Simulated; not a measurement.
A series of runs on WSO (2H monolayer (Janus)).

The cell holds 3 atoms: 1 W, 1 O and 1 S. Its edges and angles: a = 3.005 Å, b = 3.005 Å, c = 28.800 Å, α = 90.0°, β = 90.0°, γ = 120.0°. Vacuum lies along c.

```
W O S
1.0
     3.00542    0.00000    0.00000
    -1.50271    2.60277    0.00000
     0.00000    0.00000   28.80000
W O S
1 1 1
Direct
  0.33333 0.66667 0.50814
  0.66667 0.33333 0.54862
  0.66667 0.33333 0.45138
```

The structure was relaxed with PBE. The runs that relaxed it are not among those shown. Spin-orbit coupling is left out unless a run names it.

G0W0 on PBE, 6×6×1 mesh, PAW set soft_1 files, bands and screening cutoff raised together. Program: an electronic-structure code.

| run | 1000 / bands | G0W0 gap (eV) |
| --- | --- | --- |
| 815 bands, 135 eV | 1.227 | 2.406 |
| 449 bands, 90 eV | 2.227 | 2.393 |
| 84 bands, 27 eV | 11.9 | 2.633 |

Question: Fit the values against 1000 / bands by a straight line and predict the withheld run, 215 bands, 54 eV (1000 / bands = 4.651). How good is the prediction?

Least squares: the means are x = 5.12 and y = 2.478 eV; Σ(x − x̄)(y − ȳ) = 1.579 and Σ(x − x̄)² = 69.56, so the slope is 0.02269.

G0W0: 2.361 +0.0227 x eV, with an r.m.s. residual of 0.015 eV. It predicts 2.467 eV; the run gave 2.436 eV, a miss of −0.031 eV, 13 % of the range of the series.

With all rows in place the slope between neighbours lies between -0.01285 and +0.02715, so the series is no line and its intercept is not to be trusted.

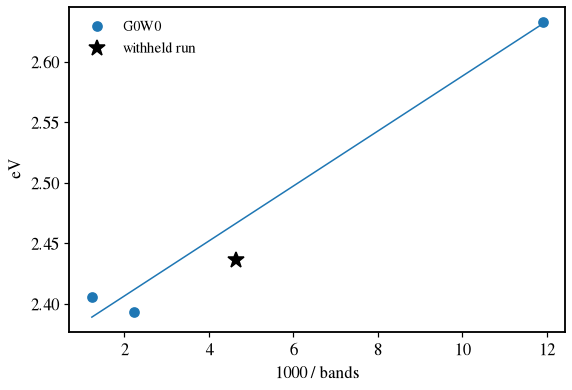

The fit and the withheld run.

Limits: not at the basis limit; coarse mesh for a sheet; no spin-orbit coupling.

[Paths, hosts, dates, memory and timing lines, banners, echoed tables and standing remarks are left out of the program output.]

Measured cost of this study's runs, whether or not they are used above (G0W0, PBE, WSO, 3 atoms, k-mesh 6×6×1, cutoff 420 eV, contour deformation), all on 4 threads of Intel Xeon 6975P-C (Granite Rapids), shared host:

| empty bands | screening cutoff | wall time |
| --- | --- | --- |
| 436 | 90 eV | 93 s |
| 202 | 54 eV | 19 s |
| 71 | 27 eV | 6.7 s |
| 802 | 135 eV | 5.3 min |

[Logs are printed without paths, hosts, clocks, repeated set-up lines and the standing remarks that a program may print on its own settings, such as how far it seeks lower states.]

[Runs of the session that timed out or met a known fault of the program may be left out.]

[Cells called generated may have been cut or substituted from an entry of the Crystallography Open Database or the Materials Project.]

[Hosts, paths, dates, database ids (printed as entryN), source tags and the programs' standing remarks are cut or masked in the printed files.]
